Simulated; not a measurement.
C3H7AlF2O (SMILES CC(C)[O][Al]([F])[F])

```csv
atom,x (Å),y (Å),z (Å)
C,-0.4522,-1.3074,0.6791
C,0.6480,-0.3027,0.3812
C,1.0468,-0.2957,-1.0850
Al,-1.0037,1.9922,0.2935
F,-2.0791,1.5365,-0.8785
F,-1.1854,3.4764,0.9864
O,0.2514,0.9898,0.7855
H,-0.1382,-2.3335,0.4352
H,-0.7220,-1.2754,1.7454
H,-1.3510,-1.0762,0.0823
H,1.5353,-0.5602,0.9876
H,1.8353,0.4507,-1.2641
H,1.4254,-1.2783,-1.4049
H,0.1764,-0.0454,-1.7152
```

Geometry: PBE0-D4/def2-SVP.

Level of theory: isolated molecule in a Gaussian basis; Kohn-Sham density functional theory, functional PBE0.

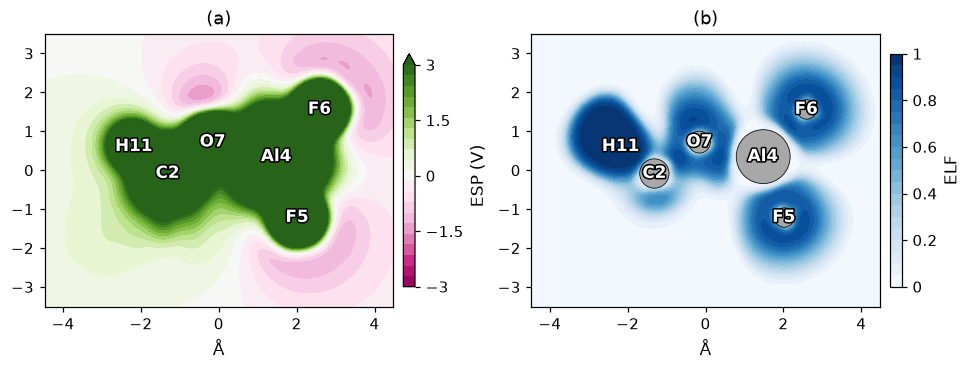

Figure 1. (a) molecular electrostatic potential; (b) ELF on the plane of atoms F5, Al4 and F6. Grey discs cover the atomic cores in the ELF map.

Question: Read the bonding off the picture.

Answer: Atoms in the plane: C, Al, F, O and H.
C–O (1.41 Å): the ELF peaks at about 0.90 between the atoms, as expected for a shared but strongly polarised pair.
Al–F (1.65 Å): the ELF peaks at about 0.85 in the valence shell of F, 0.6 Å from its nucleus, and is about 0.30 at the midpoint.
Al–O (1.68 Å): the ELF peaks at about 0.85 in the valence shell of O, 0.6 Å from its nucleus, and is about 0.40 at the midpoint.
C–H (1.11 Å): the ELF climbs to about 1 towards the hydrogen, as it does in any bond to H: an ordinary covalent bond to hydrogen.
The ELF also peaks beside F5, O7 and F6, away from the bonds: lone-pair regions.
In this plane, outside the dense part of the molecule, the potential is most negative (−1.5 V) near O7.

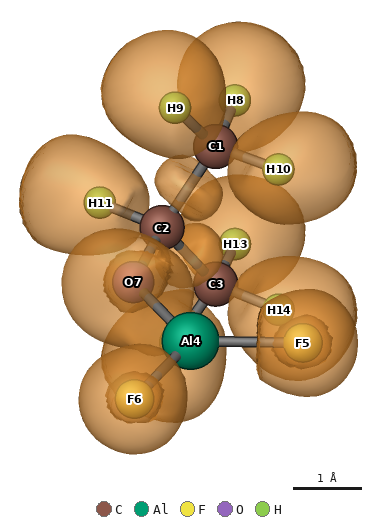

Figure 2. Isosurface of the electron localisation function at 0.75 (orange), seen at an oblique angle. Core shells and regions of very low density are left out.

Question: Where are the electrons localised?

Answer: At this value the surface marks out two regions between bonded C–C atoms (shared pairs), seven regions around hydrogen nuclei, one region on O in which the atom's valence shell and bonds are merged and two regions wrapped around F (the valence shell of each). Along the contacts the grid gives the following. C–C (1.52 Å): the ELF peaks at about 0.95 between the atoms: a covalent bond.

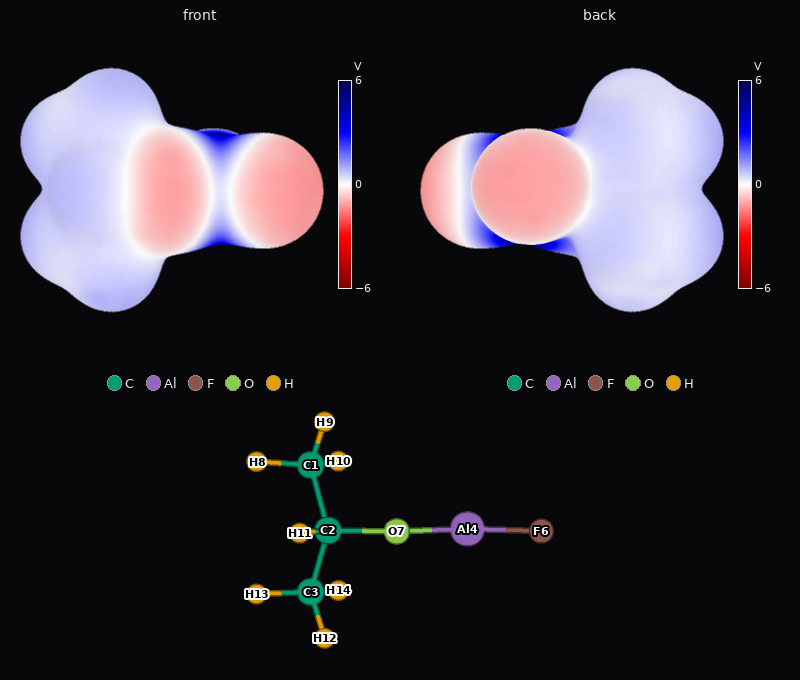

Figure 3. The electrostatic potential painted on the density surface at 0.002 e/bohr³, seen from the front and from behind; red is negative and blue positive. The bare structure is drawn below in the same view.

Question: Where is the surface potential most negative and most positive?

Answer: The most negative region (about −1.2 V) lies over F6, the most positive (about +5.0 V) over Al4.

Question: How polar is the molecule by this calculation?

Answer: Its dipole moment is 2.46 D.

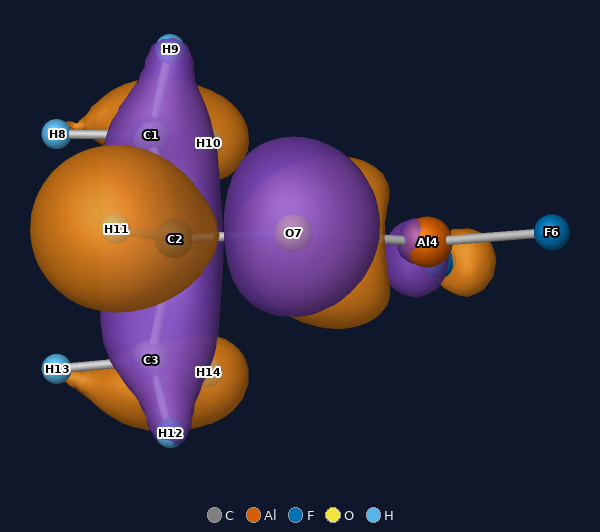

Figure 4. The HOMO−1 at ±0.1 Å⁻³ᐟ² (orange and purple are the two phases), seen across its widest extent.

Question: What is the character of this orbital?

Answer: By Hirshfeld shares it lies mainly on O7 (about 40 %), C2 (about 15 %), H11 (about 10 %), C1 (about 5 %) and C3 (about 5 %). Its energy is −8.71 eV.

Run time: the run behind this (14 atoms in its input) took 3.9 s of wall time on 2 threads of AMD EPYC 9R45 (Zen 5). The command was `dft run input.yaml --threads 2 --pin off --max-ram 6090MiB --events-out events.jsonl --progress --plain --runs-dir runs`. The host was shared with other jobs. The program was a development build.
